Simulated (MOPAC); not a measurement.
# MNDO run of CH (SMILES [CH])

What is the vertical ionisation energy of CH at MNDO? 

Program for the calculation: MOPAC 23.2.5.

12 further runs of the same task are left out: 1 that didn't finish, 11 set aside as unsound or not needed.

**1. The molecule**

CH has 2 atoms, charge 0, and is taken as a doublet. As SMILES, `[CH]`. The shape was relaxed beforehand at MNDO.

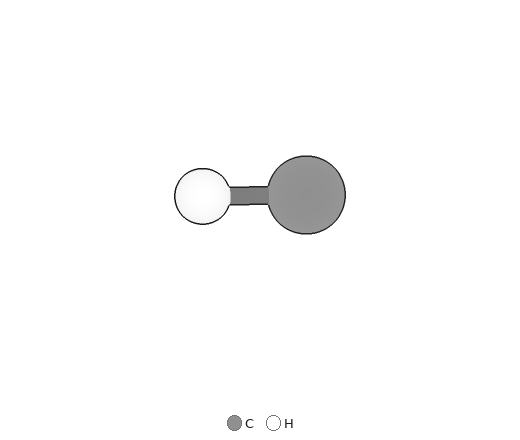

The structure, seen from a chosen angle (carbon grey, hydrogen white).

**2. The harmonic vibrations at MNDO**

File job.mop:

```
DOUBLET FORCE THERMO(298,398,100) MNDO THREADS=1 AUX(PRECISION=6)
frequencies of CH
[CH]
C     -0.005492 1    -0.001430 1     0.011544 1
H     -0.004199 1     0.007270 1     1.109444 1
```

Started as:

```
$ mopac job.mop
```

job.out, shortened:

```text
MOPAC v23.2.5
MNDO CALCULATION RESULTS
[...]
           Empirical Formula: C H  =     2 atoms
      MOLECULAR POINT GROUP   :   C*v
[...]
 DIPOLE           X         Y         Z       TOTAL
 POINT-CHG.    -0.545     0.000     0.000     0.545
 HYBRID         1.552     0.000    -0.000     1.552
 SUM            1.007     0.000    -0.000     1.007
          GRADIENT NORM =   0.00451
[...]
          ZERO POINT ENERGY       4.618 KCAL/MOL
[...]
 FREQUENCY          3230.16         C 1 -- H 2        +100.0% (100.0%)    100.0%
[...]
   TEMP. (K)   PARTITION FUNCTION   H.O.F.    ENTHALPY  HEAT CAPACITY ENTROPY
                                   KCAL/MOL   CAL/MOLE    CAL/K/MOL  CAL/K/MOL
 298.00  VIB.     0.1000D+01                     0.0016     0.0001     0.0000
         ROT.     0.1377D+02                   592.1869     1.9872     7.1989
         INT.     0.1377D+02                   592.1884     1.9873     7.1989
         TRA.     0.4541D+26                  1480.4672     4.9680    33.6386
         TOT.                      143.296    2072.6556     6.9553    40.8375
 298.00  VIB.     0.1000D+01                     0.0016     0.0001     0.0000
         ROT.     0.1377D+02                   592.1869     1.9872     7.1989
[...]
           FORCE CONSTANT IN CARTESIAN COORDINATES (Millidynes/A)
    ATOM   CHEMICAL       X               Y               Z
   NUMBER   SYMBOL  FORCE CONSTANT  FORCE CONSTANT  FORCE CONSTANT
      1       C        5.716366        0.005510        0.005510
      2       H        5.716366        0.005510        0.005510
[...]
 * JOB ENDED NORMALLY *
[...]
```

Run time: 0.04 s. Hardware: 1 thread of Arm Neoverse N1, shared host.

**3. The singlet cation: the energy at MNDO**

File calc.mop:

```
MNDO 1SCF CHARGE=1 DISP THREADS=1 AUX(PRECISION=6)


C     -0.005492 +1    -0.001430 +1     0.011544 +1
H     -0.004199 +1     0.007270 +1     1.109444 +1
```

Started as:

```
$ mopac calc.mop
```

calc.out, shortened:

```text
MOPAC v23.2.5
MNDO CALCULATION RESULTS
[...]
           Empirical Formula: C H  =     2 atoms
      MOLECULAR POINT GROUP   :   C*v
[...]
     SCF FIELD WAS ACHIEVED
[...]
                              SUM =        358.69977 KCAL/MOL = FINAL HEAT OF FORMATION
          TOTAL ENERGY            =       -126.52204 EV
          ELECTRONIC ENERGY       =       -167.19550 EV
          CORE-CORE REPULSION     =         40.67347 EV
          COSMO AREA              =         51.34 SQUARE ANGSTROMS
          COSMO VOLUME            =         34.36 CUBIC ANGSTROMS
          IONIZATION POTENTIAL    =         20.024252 EV
          HOMO LUMO ENERGIES (EV) =        -20.024 -9.280
          NO. OF FILLED LEVELS    =          2
          MOLECULAR WEIGHT        =         13.0189         POINT GROUP:  C*v
[...]
                             CARTESIAN COORDINATES
   1    C       -0.005492000    -0.001430000     0.011544000
   2    H       -0.004199000     0.007270000     1.109444000
           Empirical Formula: C H  =     2 atoms
      MOLECULAR POINT GROUP   :   C*v
[...]
              NET ATOMIC CHARGES AND DIPOLE CONTRIBUTIONS
  ATOM NO.   TYPE          CHARGE      No. of ELECS.   s-Pop       p-Pop
    1          C           1.011766        2.9882     1.85821     1.13002
    2          H          -0.011766        1.0118     1.01177
 DIPOLE           X         Y         Z       TOTAL
 POINT-CHG.    -0.001    -0.004    -0.470     0.470
 HYBRID         0.002     0.011     1.442     1.442
 SUM            0.001     0.008     0.971     0.971
[...]
 * JOB ENDED NORMALLY *
[...]
```

It took 0.04 s on 1 thread of Arm Neoverse N1, shared host.

**4. Summary of results**

At MNDO:

```
                                          quantity           value
                    run 2, MNDO: heat of formation  143.3 kcal/mol
                  run 2, MNDO: harmonic wavenumber       3230 cm⁻¹
                    run 2, MNDO: zero-point energy     19.3 kJ/mol
                      singlet cation: total energy     -4.64960 Eh
                       singlet cation: HOMO energy       -20.02 eV
                       singlet cation: LUMO energy        -9.28 eV
                     singlet cation: HOMO–LUMO gap        10.74 eV
                 singlet cation: heat of formation  358.7 kcal/mol
vertical ionisation energy (to the singlet cation)        9.341 eV
```

Removing an electron at fixed nuclei costs 9.34 eV (901 kJ/mol). Only the singlet of the ionised species was computed; a triplet could lie lower. The one mode (run 2, MNDO) is real, so the shape is a minimum at this level.
